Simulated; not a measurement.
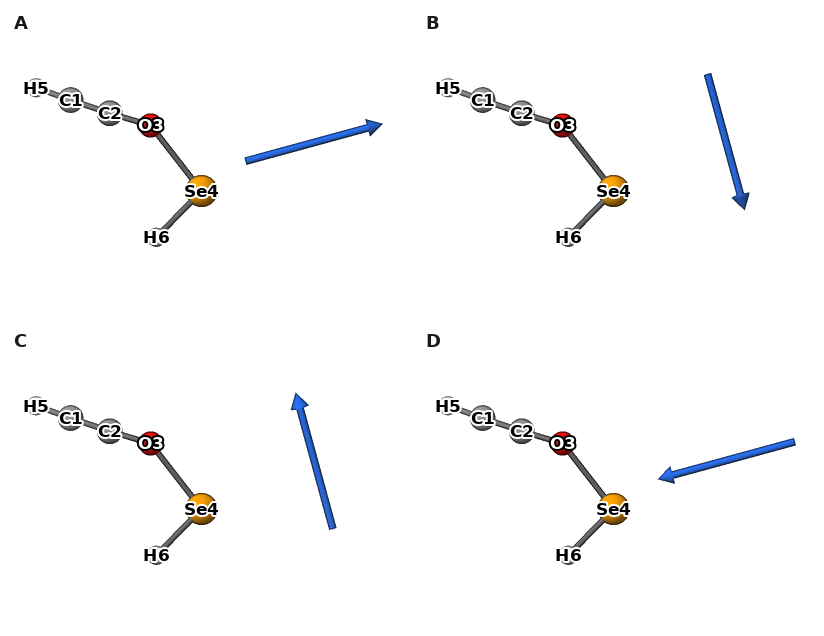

The same molecule four times, each with an arrow. Computed geometry: PBE0-D4/def2-TZVP optimisation. No frequency run is at hand to confirm it as a minimum. Properties computed with RKS PBE0-D4/def2-TZVP.

Which arrow points along the dipole moment, from the negative to the positive end?

Answer. B. The dipole moment is 1.75 D; it points from the side of H5 to the side of H6 (the outermost atoms at the two ends).

Run time: the PBE0-D4/def2-TZVP run behind this (6 atoms in its input) took 26 s on 2 threads of Arm Neoverse V1. The host was shared with other jobs. The program was a development build.
